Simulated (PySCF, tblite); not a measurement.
# C₅H₁₃BNP: geometry, infrared bands and NMR shifts

Wanted: the infrared bands and NMR shifts of C₅H₁₃BNP (`CC(C)(C)[B@@H-]([PH3+])C#N`), by calculation.

Computed with tblite 0.8.0 and PySCF 2.14.0, with density-fitted response routines of our own, on a single molecule in the gas phase. Atoms are numbered from 0 throughout.

## 1. The molecule as given

21 atoms, charge 0, multiplicity 1; geometry from: force field or distance geometry start.

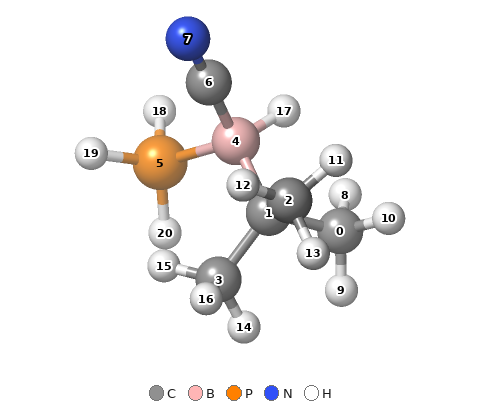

As it starts; carbon grey, boron pink, phosphorus orange, nitrogen blue, hydrogen white, atoms numbered.

## 2. Relaxing the molecule with GFN2-xTB

Job settings and geometry (Å):

```
{"job": {"kind": "relax", "xc": "GFN2-xTB", "basis": "xTB"}, "charge": 0, "multiplicity": 1}
C     -1.113700    -0.772900    -1.251500
C     -0.557100     0.013600    -0.069300
C     -1.603000    -0.041000     1.012600
C     -0.387400     1.456900    -0.497100
B      0.803300    -0.699400     0.347900
P      2.337600     0.175000    -0.338000
C      0.944200    -0.894100     1.877500
N      1.059900    -1.033600     3.018000
H     -0.354600    -1.522500    -1.581200
H     -1.405800    -0.080800    -2.060500
H     -2.023800    -1.348500    -0.920700
H     -1.887000    -1.108800     1.144900
H     -1.327000     0.467100     1.950100
H     -2.525400     0.458300     0.612200
H     -0.735900     1.650600    -1.522800
H      0.654700     1.817500    -0.350200
H     -1.021000     2.103800     0.166500
H      0.827100    -1.812400    -0.117400
H      3.372900    -0.741500    -0.607500
H      2.835800     1.032500     0.685600
H      2.097400     0.897100    -1.499600
```

Started as:

```console
OMP_NUM_THREADS=1 python probes_run.py task.json out
```

The driver reads the jobs from task.json and runs them one after another.

Output:

```text
step      E/eV     max force
  0    -650.74182    1.877
  1    -650.96012    2.242
  2    -650.91499    5.877
  3    -651.16358    0.725
  4    -651.24338    1.191
  5    -651.35636    1.319
  6    -651.39024    0.567
  7    -651.41347    0.319
  8    -651.43617    0.695
  9    -651.45624    0.706
 10    -651.47081    0.384
 11    -651.48182    0.227
 12    -651.49133    0.494
 13    -651.50042    0.527
 14    -651.50865    0.356
 15    -651.51719    0.214
 16    -651.52688    0.365
 17    -651.53625    0.432
 18    -651.54337    0.269
 19    -651.54918    0.150
 20    -651.55648    0.346
 21    -651.56916    0.599
 22    -651.59149    0.650
 23    -651.62291    0.536
 24    -651.65496    0.364
 25    -651.68359    0.321
 26    -651.69671    0.745
 27    -651.70536    0.400
 28    -651.72105    0.284
 29    -651.73745    0.392
 30    -651.75440    0.307
 31    -651.77111    0.252
 32    -651.78699    0.367
 33    -651.79614    0.398
 34    -651.80006    0.575
 35    -651.81048    0.659
 36    -651.82246    0.257
 37    -651.84083    0.306
 38    -651.85201    0.205
 39    -651.86160    0.179
 40    -651.86907    0.315
 41    -651.87864    0.249
 42    -651.88436    0.189
 43    -651.89302    0.133
 44    -651.89708    0.142
 45    -651.90522    0.172
 46    -651.91239    0.237
 47    -651.92026    0.262
 48    -651.92753    0.252
 49    -651.93351    0.188
 50    -651.94015    0.192
 51    -651.94521    0.226
 52    -651.95253    0.225
 53    -651.95777    0.174
 54    -651.96205    0.135
 55    -651.96422    0.109
 56    -651.96572    0.126
 57    -651.96747    0.103
 58    -651.97033    0.123
 59    -651.97306    0.174
 60    -651.97548    0.215
 61    -651.97755    0.159
 62    -651.97908    0.086
 63    -651.98032    0.121
 64    -651.98138    0.161
 65    -651.98221    0.136
 66    -651.98282    0.064
 67    -651.98326    0.049
 68    -651.98361    0.085
 69    -651.98399    0.108
 70    -651.98443    0.093
 71    -651.98486    0.049
 72    -651.98526    0.051
 73    -651.98576    0.099
 74    -651.98639    0.133
 75    -651.98709    0.125
 76    -651.98773    0.075
 77    -651.98821    0.052
 78    -651.98857    0.072
 79    -651.98894    0.068
 80    -651.98938    0.076
 81    -651.98989    0.069
 82    -651.99041    0.055
 83    -651.99085    0.056
 84    -651.99127    0.052
 85    -651.99183    0.059
 86    -651.99270    0.091
 87    -651.99388    0.099
 88    -651.99508    0.070
 89    -651.99600    0.074
 90    -651.99669    0.073
 91    -651.99737    0.059
 92    -651.99805    0.064
 93    -651.99855    0.043
 94    -651.99886    0.036
 95    -651.99909    0.038
 96    -651.99937    0.042
 97    -651.99968    0.042
 98    -651.99999    0.044
 99    -652.00027    0.046
100    -652.00055    0.046
101    -652.00089    0.044
102    -652.00136    0.062
103    -652.00196    0.063
104    -652.00258    0.056
105    -652.00312    0.043
106    -652.00357    0.042
107    -652.00396    0.061
108    -652.00430    0.053
109    -652.00462    0.038
110    -652.00487    0.024
111    -652.00501    0.021
112    -652.00509    0.021
113    -652.00519    0.023
114    -652.00529    0.025
115    -652.00539    0.026
116    -652.00547    0.029
117    -652.00554    0.034
118    -652.00560    0.028
119    -652.00566    0.021
120    -652.00570    0.009
```

Step by step: (not every step is listed) (the energy doesn't fall at every step)

```csv
step,energy from step 0 (eV),largest force (eV/Å)
0,0.0000,1.8767
1,-0.2183,2.2422
2,-0.1732,5.8767
3,-0.4218,0.7250
4,-0.5016,1.1905
5,-0.6145,1.3191
6,-0.6484,0.5674
7,-0.6716,0.3194
8,-0.6943,0.6952
18,-0.8016,0.2694
28,-0.9792,0.2838
38,-1.1102,0.2054
48,-1.1857,0.2522
58,-1.2285,0.1230
68,-1.2418,0.0848
78,-1.2468,0.0725
88,-1.2533,0.0700
98,-1.2582,0.0436
108,-1.2625,0.0532
115,-1.2636,0.0262
116,-1.2636,0.0287
117,-1.2637,0.0340
118,-1.2638,0.0284
119,-1.2638,0.0205
120,-1.2639,0.0093
```

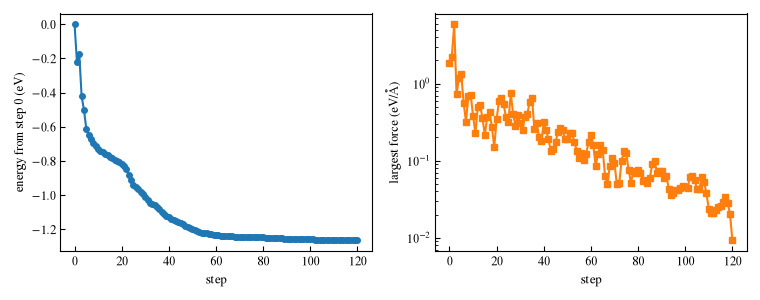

Energy and largest force along the relaxation.

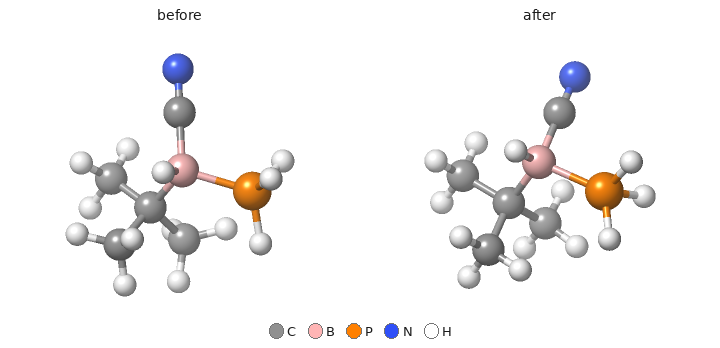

Before and after, at one scale.

Close pairs (by a distance rule), those that changed most:

| bond | before (Å) | after (Å) | change (Å) |
| --- | --- | --- | --- |
| C1–B4 | 1.592 | 1.647 | +0.055 |
| P5–H19 | 1.425 | 1.380 | -0.046 |
| C0–H10 | 1.127 | 1.088 | -0.039 |
| B4–P5 | 1.894 | 1.932 | +0.037 |
| C2–H13 | 1.123 | 1.090 | -0.033 |
| C3–H16 | 1.123 | 1.090 | -0.033 |
| C1–C2 | 1.506 | 1.533 | +0.027 |
| P5–H18 | 1.409 | 1.382 | -0.026 |

The final coordinates are the input of the step that follows.

## 3. Infrared spectrum with GFN2-xTB

Job settings and geometry (Å):

```
{"job": {"kind": "ir", "xc": "GFN2-xTB", "basis": "xTB"}, "charge": 0, "multiplicity": 1}
C     -1.074669    -0.514058    -1.404125
C     -0.647810    -0.012382    -0.020449
C     -1.790408    -0.269378     0.968540
C     -0.412701     1.500111    -0.110385
B      0.709684    -0.798338     0.481734
P      2.232432    -0.200328    -0.545788
C      1.179970    -0.365466     1.898986
N      1.525152    -0.032670     2.943068
H     -0.280843    -0.350529    -2.136380
H     -1.964548     0.012595    -1.748089
H     -1.297928    -1.578133    -1.376946
H     -1.987970    -1.335299     1.054953
H     -1.530587     0.106484     1.955445
H     -2.705447     0.223867     0.641239
H      0.326996     1.729363    -0.884894
H     -0.049678     1.891476     0.838671
H     -1.334279     2.023184    -0.365159
H      0.670935    -1.985265     0.373416
H      3.412815    -0.870294    -0.283192
H      2.707851     1.080422    -0.352942
H      2.302113    -0.238420    -1.928174
```

Output:

```text
mode    cm-1     km/mol
  1      44.1      4.40
  2      94.4      9.80
  3     123.4      6.64
  4     142.7      4.24
  5     180.1      2.06
  6     217.8      0.56
  7     246.7      0.42
  8     261.3      0.50
  9     274.6      1.69
 10     295.0      2.63
 11     336.4      4.77
 12     359.1      0.69
 13     379.0      1.56
 14     387.8      0.41
 15     428.0      2.16
 16     469.8      4.99
 17     517.1      0.20
 18     639.9      5.28
 19     734.7      1.68
 20     853.1      4.12
 21     905.6      3.01
 22     931.6    122.95
 23     961.1      0.81
 24     967.7      0.74
 25     968.4      0.97
 26    1002.9      6.97
 27    1034.9     51.61
 28    1046.4     23.15
 29    1052.2     61.10
 30    1097.6     28.38
 31    1115.7     26.29
 32    1222.5      2.17
 33    1230.0     11.34
 34    1231.5      7.20
 35    1403.2      1.24
 36    1407.5      1.97
 37    1429.0      0.12
 38    1491.9      0.22
 39    1496.2      0.09
 40    1498.8      0.17
 41    1509.8      2.76
 42    1510.7      3.42
 43    1515.2      1.61
 44    2340.7    143.97
 45    2348.5    132.32
 46    2384.9    159.61
 47    2403.1    127.92
 48    2437.0    118.39
 49    2930.5     77.66
 50    2968.8     87.38
 51    2998.8     15.04
 52    2999.9      4.61
 53    3006.4    137.51
 54    3019.7     15.97
 55    3030.8      5.95
 56    3035.9     76.10
 57    3040.1     28.28
```

The strongest bands and the atoms that carry them (share of the mass-weighted mode):

```csv
cm⁻¹,km/mol,atoms
932,123.0,"H17 70 %, B4 15 %"
2341,144.0,"C6 57 %, N7 41 %"
2348,132.3,H20 89 %
2385,159.6,H18 87 %
2403,127.9,H19 90 %
2437,118.4,H17 92 %
2969,87.4,H8 90 %
3006,137.5,"H9 44 %, H16 31 %, H13 16 %"
```

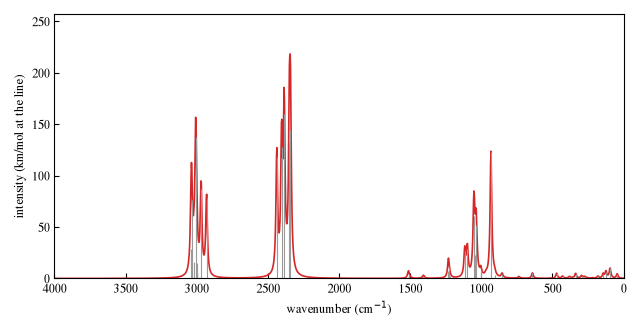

The infrared spectrum from these modes, unscaled. Lines are broadened to a width of 14 cm⁻¹ (Lorentzian).

## 4. Shielding tensors: PBE0/pcSseg-1

Settings changed since step 3:

```diff
@@ -1,2 +1,2 @@
-{"job": {"kind": "ir", "xc": "GFN2-xTB", "basis": "xTB"}, "charge": 0, "multiplicity": 1}
+{"job": {"kind": "nmr", "xc": "PBE0", "basis": "pcSseg-1"}, "charge": 0, "multiplicity": 1}
 C     -1.074669    -0.514058    -1.404125
```

With the program's defaults for keys left out, this is: GIAO PBE0/pcSseg-1 NMR shielding, non-relativistic, gas phase.

Output:

```text
coarse grid: 17264 points
cycle   1  E = -618.6359848213  dE =  7.453e-01  |g| = 5.551e-01  |ddm| = 3.922e+00
cycle   2  E = -618.5760068944  dE =  5.998e-02  |g| = 7.730e-01  |ddm| = 1.666e+00
cycle   3  E = -618.7207458294  dE = -1.447e-01  |g| = 1.906e-01  |ddm| = 9.087e-01
cycle   4  E = -618.7282759854  dE = -7.530e-03  |g| = 6.009e-02  |ddm| = 1.819e-01
cycle   5  E = -618.7289949964  dE = -7.190e-04  |g| = 2.049e-02  |ddm| = 6.206e-02
cycle   6  E = -618.7290978231  dE = -1.028e-04  |g| = 1.934e-03  |ddm| = 2.105e-02
cycle   7  E = -618.7290986200  dE = -7.969e-07  |g| = 7.479e-04  |ddm| = 2.521e-03
final grid: 160008 points
cycle   8  E = -618.7769180404  dE = -6.748e-05  |g| = 9.464e-03  |ddm| = 4.934e-02
cycle   9  E = -618.7769082168  dE =  9.824e-06  |g| = 1.130e-02  |ddm| = 2.205e-02
cycle  10  E = -618.7769417912  dE = -3.357e-05  |g| = 1.075e-03  |ddm| = 1.267e-02
cycle  11  E = -618.7769420483  dE = -2.571e-07  |g| = 3.317e-04  |ddm| = 1.309e-03
cycle  12  E = -618.7769420627  dE = -1.432e-08  |g| = 2.267e-04  |ddm| = 3.596e-04
cycle  13  E = -618.7769420732  dE = -1.059e-08  |g| = 4.589e-05  |ddm| = 1.727e-04
cycle  14  E = -618.7769420737  dE = -4.616e-10  |g| = 9.554e-06  |ddm| = 4.604e-05
converged SCF energy = -618.7769420737

GIAO shielding tensors (ppm)
atom      isotropic    diamagn.    paramagn.     s11        s22        s33       span
  0 C      153.360     247.873     -94.513    135.812    139.664    184.604     48.793
  1 C      165.593     242.854     -77.261    160.461    167.387    168.931      8.470
  2 C      156.066     246.276     -90.210    138.798    144.002    185.397     46.599
  3 C      152.605     250.427     -97.821    133.921    143.226    180.668     46.747
  4 B      135.806     187.332     -51.526    122.245    130.747    154.427     32.182
  5 P      491.173     967.737    -476.564    462.522    471.137    539.862     77.340
  6 C       53.740     262.065    -208.325    -67.760    -61.741    290.721    358.481
  7 N      -74.727     340.304    -415.031   -261.955   -239.360    277.134    539.089
  8 H       31.070      32.406      -1.336     26.068     30.644     36.498     10.430
  9 H       30.763      31.474      -0.711     27.189     27.953     37.147      9.958
 10 H       30.606      31.081      -0.475     26.916     27.733     37.169     10.253
 11 H       30.624      30.472       0.152     26.665     27.853     37.355     10.690
 12 H       30.085      31.193      -1.109     25.498     28.974     35.782     10.284
 13 H       30.907      31.016      -0.109     27.096     28.314     37.312     10.215
 14 H       31.425      33.610      -2.184     26.774     31.247     36.255      9.480
 15 H       30.018      32.716      -2.698     26.324     28.678     35.050      8.726
 16 H       30.747      32.312      -1.565     27.043     28.335     36.863      9.820
 17 H       29.690      29.394       0.296     27.617     28.425     33.028      5.411
 18 H       27.940      28.174      -0.234     23.758     24.017     36.045     12.288
 19 H       27.958      30.093      -2.135     23.745     25.736     34.392     10.646
 20 H       27.833      29.647      -1.814     22.766     25.069     35.664     12.898
```

Wall time 2 min (1 thread of Intel Xeon at 2.50GHz, shared host); peak memory 1 GiB.

The references, computed at this level on geometries of the same kind, shield at (ppm): 1H TMS 31.72, 13C TMS 186.9, 15N NH3 267.7, 31P H3PO4 318.4, 11B BF3·OEt2 100.1. Their shielding less the atom's gives the shift. The references are single molecules in the gas phase, so shifts against H2O, NH3, PH3, H3PO4 or CFCl3 are not on the usual liquid scales and can be off by tens of ppm. Atoms listed in one row are averaged.

| atoms | environment | σ (ppm) | δ (ppm) | δ scaled to CDCl3 |
| --- | --- | --- | --- | --- |
| C6 | nitrile carbon | 53.7 | 133.2 | 128.1 |
| C0, C2, C3 | methyl carbon | 154.0 | 32.9 | 30.2 |
| C1 | fully substituted sp3 carbon bonded to B | 165.6 | 21.3 | 18.9 |
| H18, H19, H20 | hydrogen on a phosphorus bonded to B | 27.91 | 3.81 | – |
| H17 | hydrogen on a boron bonded to 2 C, P | 29.69 | 2.03 | – |
| H8, H9, H10, H11, H12 and 4 more | hydrogen on a methyl carbon | 30.69 | 1.02 | 1.07 |
| B4 | boron bonded to 2 C, P, H | 135.8 | -35.7 | – |
| P5 | phosphorus bonded to B, 3 H | 491.2 | -172.8 | – |
| N7 | nitrile nitrogen | -74.7 | 342.5 | – |

The scaled column applies a straight-line fit of computed shieldings to shifts measured in CDCl3 (root-mean-square error 0.16 ppm for H, 1.9 ppm for C).

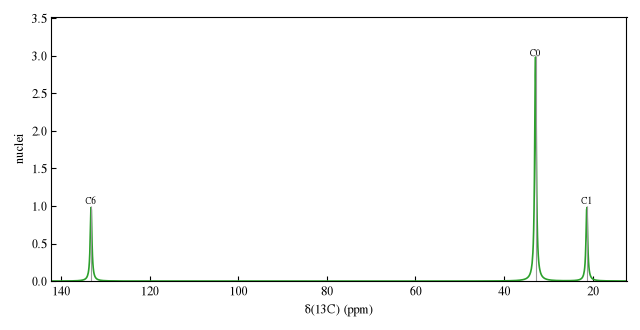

13C lines at the computed shifts, without couplings. Lines are broadened to a width of 0.45 ppm (Lorentzian).

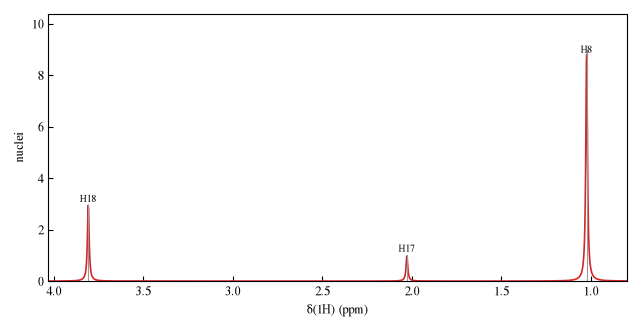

1H lines at the computed shifts, without couplings. Lines are broadened to a width of 0.01 ppm (Lorentzian).

The run also stored atomic charges by several schemes (e):

```csv
atoms,Mulliken,IAO,Hirshfeld,ESP fit
"C0, C2, C3",-0.16,-0.41,-0.12,-0.57
C1,-0.68,-0.03,-0.03,0.71
B4,0.02,-0.36,-0.02,-0.15
P5,0.07,0.59,0.34,0.24
C6,-0.10,0.04,0.00,0.27
N7,-0.26,-0.27,-0.25,-0.50
```

IAO charges:

C0 -0.40; C1 -0.03; C2 -0.41; C3 -0.41; B4 -0.36; P5 0.59; C6 0.04; N7 -0.27; H8 0.11; H9 0.13; H10 0.14; H11 0.14; H12 0.14; H13 0.13; H14 0.10; H15 0.14; H16 0.14; H17 0.04; H18 0.02; H19 0.02; H20 0.01

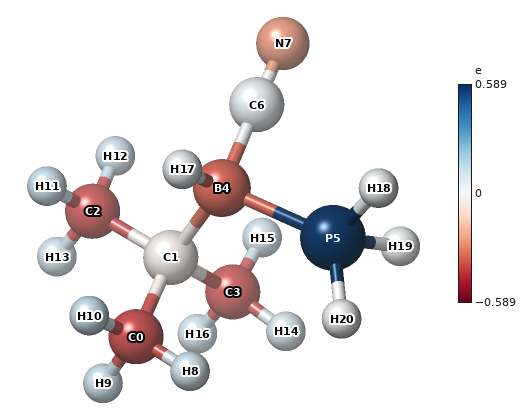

IAO charges, as colours on the atoms.

Mayer bond orders: C0–C1 1.02, C1–C2 1.04, C1–C3 1.00, C1–B4 0.88, B4–P5 0.70, B4–C6 0.85, C6–N7 2.94.

## 5. Summary of results

| quantity | value |
| --- | --- |
| strongest single infrared mode (GFN2-xTB) | 2385 cm⁻¹, 160 km/mol |
| zero-point energy (GFN2-xTB) | 105.7 kcal/mol |
| 13C shifts against TMS (PBE0/pcSseg-1, means over atoms taken as alike) | 133.2, 32.9, 21.3 ppm |
| 1H shifts against TMS (PBE0/pcSseg-1, means over atoms taken as alike) | 3.81, 2.03, 1.02 ppm |
| 11B shifts against BF3·OEt2 (PBE0/pcSseg-1) | -35.7 ppm |
| 31P shifts against H3PO4 (PBE0/pcSseg-1) | -172.8 ppm |
| 15N shifts against NH3 (PBE0/pcSseg-1) | 342.5 ppm |

What this shows: The optimisation took 120 steps and gained 1.264 eV; among the close pairs (by a distance rule), C1–B4 changed most, from 1.592 to 1.647 Å. All 57 modes are real, so the xTB geometry is a minimum. The strongest single mode, at 2385 cm⁻¹, moves mainly H18. Unscaled tight-binding wavenumbers are off by several per cent, some by more. Its intensities can rank the bands wrongly. At PBE0/pcSseg-1: The widest tensor belongs to N7: span 539 ppm, with a paramagnetic part of -415 ppm.
